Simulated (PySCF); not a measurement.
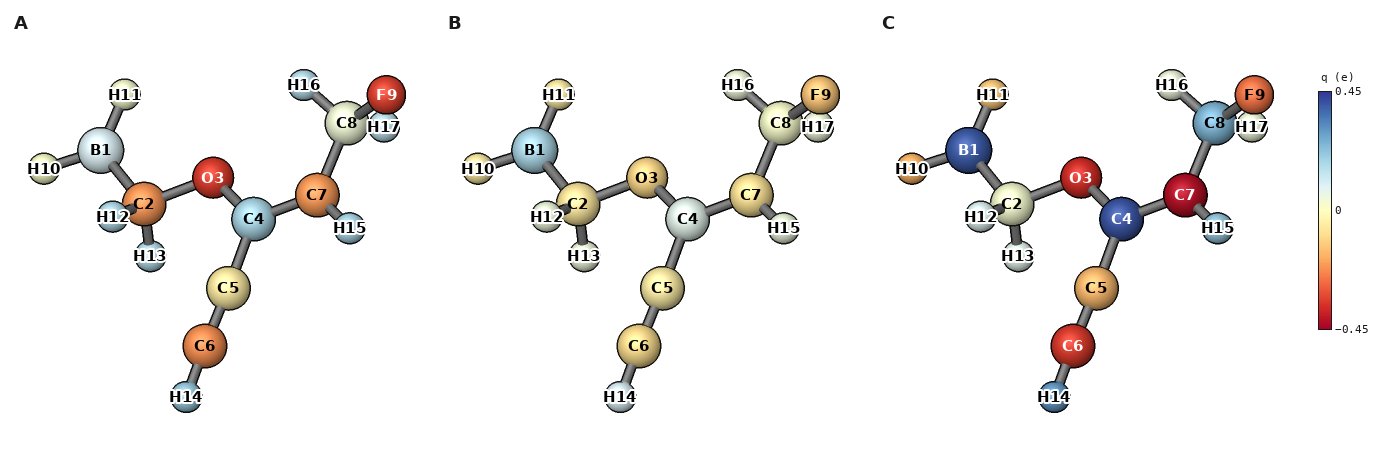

Atomic charges of one calculation by 3 schemes, on one colour scale. The computed structure is the end point of a GFN2-xTB optimisation. No frequency run is at hand to confirm it as a minimum. Method: PBE0/pcSseg-1 (PySCF 2.14.0).

> The schemes are ESP-fitted, Hirshfeld, IAO. Which panel shows which?

A IAO, B Hirshfeld, C ESP-fitted.

List the charges (e), one line for each set of equivalent atoms.

```json
{"atom": "B1", "IAO": "0.09", "Hirshfeld": "0.18", "ESP-fitted": "0.40"}
{"atom": "C2", "IAO": "−0.21", "Hirshfeld": "−0.06", "ESP-fitted": "0.03"}
{"atom": "O3", "IAO": "−0.34", "Hirshfeld": "−0.10", "ESP-fitted": "−0.36"}
{"atom": "C4", "IAO": "0.17", "Hirshfeld": "0.07", "ESP-fitted": "0.40"}
{"atom": "C5", "IAO": "−0.05", "Hirshfeld": "−0.04", "ESP-fitted": "−0.15"}
{"atom": "C6", "IAO": "−0.22", "Hirshfeld": "−0.09", "ESP-fitted": "−0.34"}
{"atom": "C7", "IAO": "−0.21", "Hirshfeld": "−0.08", "ESP-fitted": "−0.42"}
{"atom": "C8", "IAO": "0.04", "Hirshfeld": "0.02", "ESP-fitted": "0.25"}
{"atom": "F9", "IAO": "−0.33", "Hirshfeld": "−0.13", "ESP-fitted": "−0.26"}
{"atom": "H10", "IAO": "0.02", "Hirshfeld": "−0.05", "ESP-fitted": "−0.16"}
{"atom": "H11", "IAO": "0.03", "Hirshfeld": "−0.05", "ESP-fitted": "−0.13"}
{"atom": "H12", "IAO": "0.16", "Hirshfeld": "0.05", "ESP-fitted": "0.08"}
{"atom": "H13", "IAO": "0.16", "Hirshfeld": "0.05", "ESP-fitted": "0.07"}
{"atom": "H14", "IAO": "0.21", "Hirshfeld": "0.10", "ESP-fitted": "0.30"}
{"atom": "H15", "IAO": "0.17", "Hirshfeld": "0.05", "ESP-fitted": "0.21"}
{"atom": "H16", "IAO": "0.15", "Hirshfeld": "0.04", "ESP-fitted": "0.05"}
{"atom": "H17", "IAO": "0.15", "Hirshfeld": "0.04", "ESP-fitted": "0.04"}
```

The geometry is semi-empirical. Around B such bond lengths and angles can be off by a tenth of an ångström or more and by several degrees, and values that hang on the shape move with them.

The PBE0/pcSseg-1 NMR shielding run behind this (17 atoms in its input) took 34 s of wall time on one thread of Arm Neoverse V2, with a peak memory of 0.85 GiB. The host was shared with other jobs, which can slow a run.
